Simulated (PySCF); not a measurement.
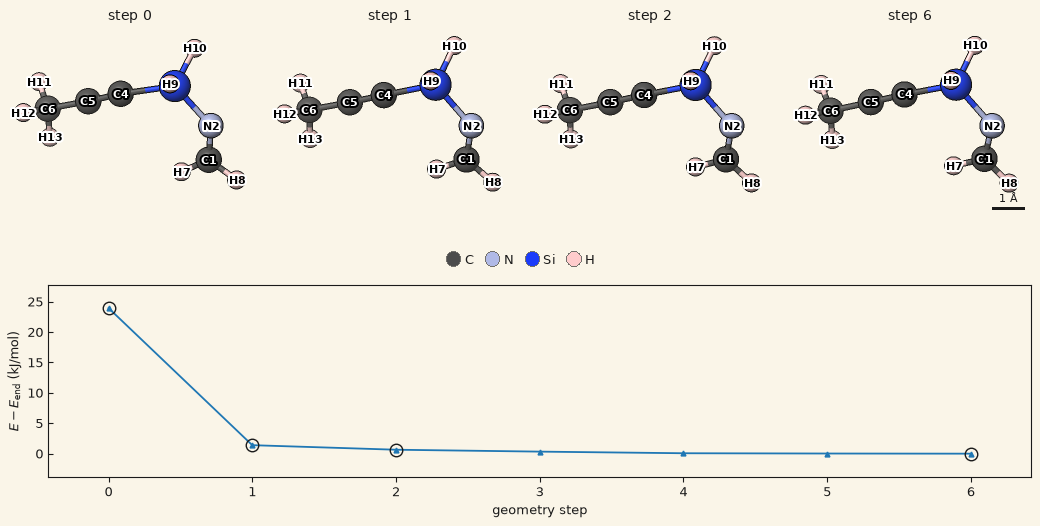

Frames of a relaxation of C$_{4}$H$_{7}$NSi, marked on the history of the run. Style: ball-and-stick. Shown at a tilt.

The start comes from GFN2-xTB. Its atoms were then displaced at random by about 0.01 Å.

All numbers below come from PBE0-D3(BJ)/def2-SVP geometry optimisation, gas phase in PySCF. 

### Describe the path.

The atom that moves furthest after the best rigid fit is an H atom (0.31 Å). By element the largest moves are H 0.31 Å, C 0.14 Å, Si 0.07 Å, N 0.04 Å. Among the contacts that change: C–Si 1.897 → 1.833 Å, C–C 1.178 → 1.220 Å, N–Si 1.717 → 1.755 Å, C–H 1.077 → 1.112 Å. Bond angles that change, for instance: C–N–Si 132.3° → 125.2°, H–Si–H 114.0° → 109.6°, N–Si–C 116.3° → 112.6°. The energy falls by 24.0 kJ/mol in 6 geometry steps. Cost: 64 s on 1 thread of Arm Neoverse N1, with other jobs on the host. From step 0 to 1: H atoms move most (0.17 Å), energy −22.6 kJ/mol. From step 1 to 2: an H atom moves most (0.08 Å), energy −0.75 kJ/mol. From step 2 to 6: an H atom moves most (0.08 Å), energy −0.65 kJ/mol.
